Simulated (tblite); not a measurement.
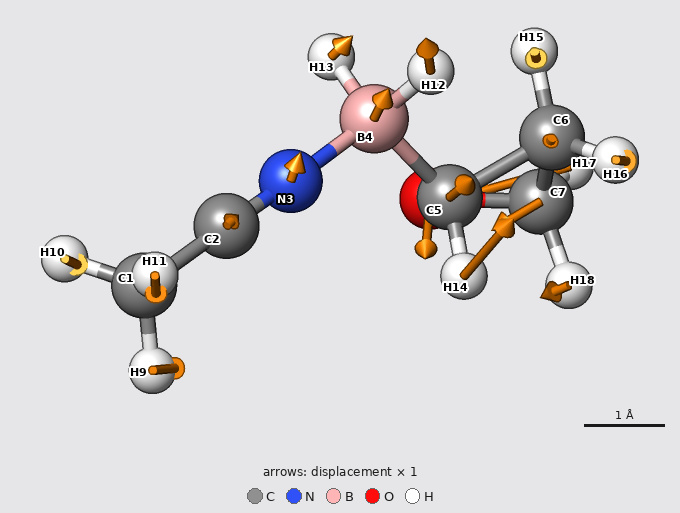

A relaxation of C$_{5}$H$_{10}$BNO. The starting structure is drawn; orange arrows show the displacements, at their true length. The two geometries are superimposed by the best rigid fit.

The picture is a ball-and-stick view, seen from a free direction.

Level of theory: GFN2-xTB geometry optimisation, gas phase in tblite 0.8.0. 

Q: Describe the change and its energy.

A: The atom that moves furthest after the best rigid fit is an H atom (1.69 Å). By element the largest moves are H 1.69 Å, O 1.40 Å, C 0.77 Å, B 0.56 Å, N 0.42 Å. Near-neighbour distances that change, for instance: C–O 1.391 → 1.458 Å, C–C 1.489 → 1.429 Å, B–C 1.608 → 1.649 Å, C–C 1.489 → 1.527 Å. Among the angles between lasting bonds that change: C–N–B 178.0° → 167.6°, B–C–C 107.5° → 116.9°, N–B–C 110.2° → 102.7°. Among other motions, torsion angles change about B–C by about 45°, C–O by about 35°, C–C by about 35°. The energy falls by 22.6 kcal/mol in 149 geometry steps.

The GFN2-xTB geometry optimisation behind this (18 atoms in its input) took 1.5 s of wall time on one thread of Arm Neoverse N1, with a peak memory of 0.18 GiB. The host was shared, so the time is rough.
